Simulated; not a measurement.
# 1T-CaCl₂ 5 layers: electron bands

1T-CaCl₂ 5 layers, with a = 4.077 Å in the plane. The plot shows bands calculated with the PBE functional (a plane-wave cutoff of 420 eV and 12 × 12 × 1 k-points). Zero is the top of the valence band.

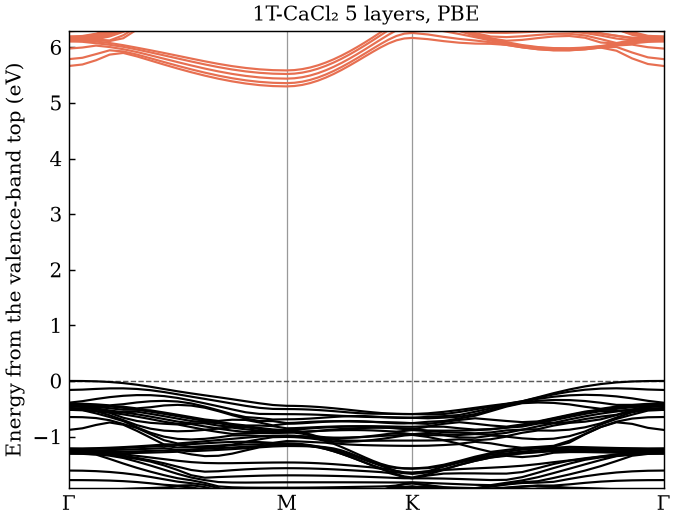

**Where on the path is the highest filled state?** At Γ.

**Where does the lowest empty state lie?** At M.

**Is the gap on this path direct, and how large is it?** Indirect, 5.30 eV; the smallest vertical gap is 5.66 eV.

PBE as a rule gives too small a gap, so the measured one is probably larger.

Measured cost: 2.3 min on 4 threads of Arm Neoverse N1, shared host (SCF, bands and DOS, PBE-D3(BJ), CaCl2, 15 atoms, k-mesh 12×12×1, cutoff 420 eV).
